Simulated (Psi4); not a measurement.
CClF: single-point calculation

- system: CClF, multiplicity 3
- method: HF/6-311++G(2d,2p), UHF, DKH3 (Psi4 1.11)

The geometry comes from this level: GFN2-xTB.

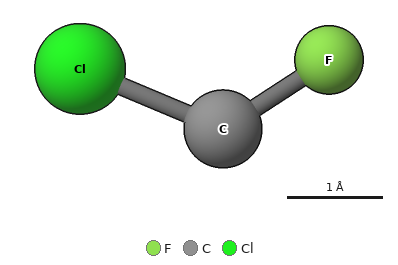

Figure 1. The structure as given in the input (ball-and-stick view, seen on its broad side). Bond lengths as drawn: C–Cl 1.64 Å and C–F 1.33 Å.

The input (job.inp)
```
memory 1.6 GB

molecule {
  0 3
  F
  C 1 R2
  Cl 2 R3 1 A3

  R2 = 1.331833
  R3 = 1.644113
  A3 = 123.82479
  units angstrom
}

set basis 6-311++G(2d,2p)
set reference uhf
set scf_type pk
set ints_tolerance 1e-10
set relativistic dkh
set dkh_order 3

energy("scf")
```

Command:
```bash
psi4 -n 1 job.inp job.out
```

Output
```
Psi4 1.11 release

Relativistic analytic gradients are not implemented yet, re-routing to finite differences.

   => Loading Basis Set <=

    Name: 6-311++G(2D,2P)
    Role: ORBITAL
    Keyword: BASIS

         ---------------------------------------------------------
                                   SCF
                              UHF Reference
                        1 Threads,   1525 MiB Core
         ---------------------------------------------------------

  ==> Geometry <==

    Molecular point group: cs
    Full point group: Cs

    Geometry (in Angstrom), charge = 0, multiplicity = 3:

       Center              X                  Y                   Z               Mass
    ------------   -----------------  -----------------  -----------------  -----------------
         F           -0.724021870736     1.433412635080     0.000000000000    18.998403162730
         C           -0.724021870736     0.101579635080     0.000000000000    12.000000000000
         CL           0.641814647218    -0.813624256406     0.000000000000    34.968852682000

  Running in cs symmetry.

  Rotational constants: A =      3.72821  B =      0.19061  C =      0.18134 [cm^-1]
  Rotational constants: A = 111768.89938  B =   5714.32754  C =   5436.38540 [MHz]
  Nuclear repulsion =   85.075492385281109

  Charge       = 0
  Multiplicity = 3
  Electrons    = 32
  Nalpha       = 17
  Nbeta        = 15

  ==> Algorithm <==

  SCF Algorithm Type is PK.
  DIIS enabled.
  MOM disabled.
  Fractional occupation disabled.
  Guess Type is SAD.
  Energy threshold   = 1.00e-06
  Density threshold  = 1.00e-06
  Integral threshold = 1.00e-10

  ==> Primary Basis <==

  Basis Set: 6-311++G(2D,2P)
    Blend: 6-311++G(2D,2P)
    Number of shells: 37
    Number of basis functions: 89
    Number of Cartesian functions: 95
    Spherical Harmonics?: true
    Max angular momentum: 2

   => Loading Basis Set <=

    Name: (6-311++G(2D,2P) AUX)
    Role: DECON
    Keyword: BASIS_RELATIVISTIC

  ==> Integral Setup <==

  Using in-core PK algorithm.
   Calculation information:
      Number of atoms:                   3
      Number of AO shells:              37
      Number of primitives:             67
      Number of atomic orbitals:        95
      Number of basis functions:        89

      Integral cutoff                 1.00e-10
      Number of threads:                 1

  Performing in-core PK
  Using 16044030 doubles for integral storage.
  We computed 218354 shell quartets total.
  Whereas there are 247456 unique shell quartets.

  ==> DiskJK: Disk-Based J/K Matrices <==

    J tasked:                  Yes
    K tasked:                  Yes
    wK tasked:                  No
    Memory [MiB]:             1144
    Schwarz Cutoff:          1E-10

    Computing 3-order Douglas-Kroll-Hess integrals.
    Adding Douglas-Kroll-Hess corrections to the potential integrals.
  Minimum eigenvalue in the overlap matrix is 1.1405321424E-03.
  Reciprocal condition number of the overlap matrix is 2.0372115030E-04.
    Using symmetric orthogonalization.

  ==> Pre-Iterations <==

  SCF Guess: Superposition of Atomic Densities via on-the-fly atomic UHF (no occupation information).

   -------------------------
    Irrep   Nso     Nmo
   -------------------------
     A'        63      63
     A"        26      26
   -------------------------
    Total      89      89
   -------------------------

  ==> Iterations <==

                        Total Energy        Delta E     RMS |[F,P]|

   @UHF iter SAD:  -597.57181584327509   -5.97572e+02   0.00000e+00
   @UHF iter   1:  -598.03454117535910   -4.62725e-01   4.24289e-03 ADIIS/DIIS
   @UHF iter   2:  -598.07709106875632   -4.25499e-02   2.28788e-03 ADIIS/DIIS
   @UHF iter   3:  -598.08801509302987   -1.09240e-02   8.08980e-04 ADIIS/DIIS
   @UHF iter   4:  -598.09144046996789   -3.42538e-03   2.43596e-04 ADIIS/DIIS
   @UHF iter   5:  -598.09196862533611   -5.28155e-04   1.13488e-04 ADIIS/DIIS
   @UHF iter   6:  -598.09208957533281   -1.20950e-04   5.54928e-05 DIIS
   @UHF iter   7:  -598.09211884126398   -2.92659e-05   2.27828e-05 DIIS
   @UHF iter   8:  -598.09212337952738   -4.53826e-06   9.02540e-06 DIIS
   @UHF iter   9:  -598.09212408401140   -7.04484e-07   3.63779e-06 DIIS
   @UHF iter  10:  -598.09212421665791   -1.32647e-07   9.93189e-07 DIIS
  Energy and wave function converged.

  ==> Post-Iterations <==

   @Spin Contamination Metric:   1.585908908E-02
   @S^2 Expected:                2.000000000E+00
   @S^2 Observed:                2.015859089E+00
   @S   Expected:                1.000000000E+00
   @S   Observed:                1.000000000E+00

    Orbital Energies [Eh]
    ---------------------

    Alpha Occupied:

       1Ap  -105.200583     2Ap   -26.376523     3Ap   -11.413018
       4Ap   -10.682416     5Ap    -8.089374     1App   -8.085373
       6Ap    -8.083593     7Ap    -1.680507     8Ap    -1.219153
       9Ap    -0.926030     2App   -0.764737    10Ap    -0.752780
      11Ap    -0.728264     3App   -0.573165    12Ap    -0.550222
      13Ap    -0.475310     4App   -0.383693

    Alpha Virtual:

      14Ap     0.075498    15Ap     0.093174    16Ap     0.109883
       5App    0.111577    17Ap     0.134402    18Ap     0.142149
       6App    0.148270    19Ap     0.222235    20Ap     0.260278
      21Ap     0.327956    22Ap     0.340912     7App    0.358762
      23Ap     0.389747    24Ap     0.451138    25Ap     0.549017
       8App    0.559815    26Ap     0.571325     9App    0.609455
      10App    0.617146    27Ap     0.618329    28Ap     0.657154
      11App    0.679248    29Ap     0.692628    30Ap     0.738220
      31Ap     0.903080    12App    0.936345    32Ap     1.003168
      33Ap     1.126341    13App    1.157734    34Ap     1.300137
      35Ap     1.363871    36Ap     1.439981    14App    1.582010
      37Ap     1.584578    38Ap     1.662121    39Ap     2.134044
      15App    2.314353    40Ap     2.332218    16App    2.505402
      41Ap     2.547265    17App    2.592158    42Ap     2.690834
      43Ap     2.726921    18App    2.737394    44Ap     2.751270
      19App    2.853237    45Ap     2.929550    46Ap     2.991130
      20App    3.059803    47Ap     3.100460    48Ap     3.309994
      21App    3.514443    49Ap     3.543535    22App    3.604886
      50Ap     3.655311    51Ap     3.721385    52Ap     4.255071
      23App    6.885362    53Ap     6.911848    54Ap     7.159453
      24App    9.651933    55Ap     9.667734    25App    9.830100
      56Ap     9.889814    57Ap    10.228093    58Ap    10.340551
      59Ap    24.502323    26App   26.540344    60Ap    26.601161
      61Ap    27.647883    62Ap    67.398227    63Ap   205.944172

    Beta Occupied:

       1Ap  -105.198180     2Ap   -26.366721     3Ap   -11.356431
       4Ap   -10.679757     5Ap    -8.085726     6Ap    -8.080384
       1App   -8.079801     7Ap    -1.650111     8Ap    -1.180641
       9Ap    -0.838228    10Ap    -0.707721     2App   -0.693947
      11Ap    -0.655483    12Ap    -0.509579     3App   -0.507950

    Beta Virtual:

      13Ap     0.032053    14Ap     0.085199     4App    0.101026
      15Ap     0.110657    16Ap     0.126395     5App    0.132134
      17Ap     0.138788    18Ap     0.157467     6App    0.198975
      19Ap     0.240336    20Ap     0.291366    21Ap     0.341944
       7App    0.364124    22Ap     0.373850    23Ap     0.401796
      24Ap     0.470108     8App    0.571348    25Ap     0.576641
      26Ap     0.586301     9App    0.624778    27Ap     0.633796
      28Ap     0.680976    10App    0.696063    29Ap     0.759336
      11App    0.774776    30Ap     0.801660    31Ap     0.957612
      12App    1.009865    32Ap     1.038611    33Ap     1.171733
      13App    1.205417    34Ap     1.322855    35Ap     1.388228
      36Ap     1.468645    14App    1.597573    37Ap     1.605423
      38Ap     1.668703    39Ap     2.140087    15App    2.325802
      40Ap     2.344129    16App    2.533611    41Ap     2.557218
      17App    2.604078    42Ap     2.703076    43Ap     2.733647
      18App    2.747104    44Ap     2.762803    19App    2.859925
      45Ap     2.944067    46Ap     3.019513    47Ap     3.129798
      20App    3.160455    48Ap     3.365161    21App    3.641104
      49Ap     3.667638    50Ap     3.694357    22App    3.695551
      51Ap     3.774303    52Ap     4.291387    23App    6.904089
      53Ap     6.924976    54Ap     7.169259    24App    9.670610
      55Ap     9.686299    25App    9.846072    56Ap     9.901182
      57Ap    10.237682    58Ap    10.345927    59Ap    24.546600
      26App   26.543464    60Ap    26.603273    61Ap    27.650374
      62Ap    67.404052    63Ap   205.945637

    Final Occupation by Irrep:
             Ap   App
    DOCC [    12,    3 ]
    SOCC [     1,    1 ]
    NA   [    13,    4 ]
    NB   [    12,    3 ]

  @UHF Final Energy:  -598.09212421665791

   => Energetics <=

    Nuclear Repulsion Energy =             85.0754923852811089
    One-Electron Energy =                -995.7598489636852719
    Two-Electron Energy =                 312.5922323617462553
    Total Energy =                       -598.0921242166579077

  UHF NO Occupations:
  HONO-2 :   12 Ap 1.9976437
  HONO-1 :    4App 1.0000000
  HONO-0 :   13 Ap 1.0000000
  LUNO+0 :   14 Ap 0.0023563
  LUNO+1 :    5App 0.0021599
  LUNO+2 :   15 Ap 0.0021236
  LUNO+3 :   16 Ap 0.0005842

Computation Completed

Properties will be evaluated at   0.000000,   0.000000,   0.000000 [a0]

Properties computed using the SCF density matrix

 Multipole Moments:

 ------------------------------------------------------------------------------------
     Multipole            Electronic (a.u.)      Nuclear  (a.u.)        Total (a.u.)
 ------------------------------------------------------------------------------------

 L = 1.  Multiply by 2.5417464519 to convert [e a0] to [Debye]
 Dipole X            :         -0.0768762            0.0954707            0.0185945
 Dipole Y            :          0.2766092           -0.6073973           -0.3307881
 Dipole Z            :          0.0000000            0.0000000            0.0000000
 Magnitude           :                                                    0.3313103

 ------------------------------------------------------------------------------------

	total time  =          3 seconds =       0.05 minutes

    Psi4 run time: 0:00:03.07
```

Key numbers

```csv
quantity,value
outcome,converged
total energy,−598.092124 hartree
basis functions,89
⟨S²⟩,2.016
dipole moment,0.84 D
hardware,"1 thread of Intel Xeon @ 2.50GHz (Skylake/Cascade Lake), 192 GiB of memory available, shared host"
wall time,4.5 s
peak memory,0.31 GiB
```

Remarks

Settings chosen away from the usual ones: ints_tolerance set to 1e-10.
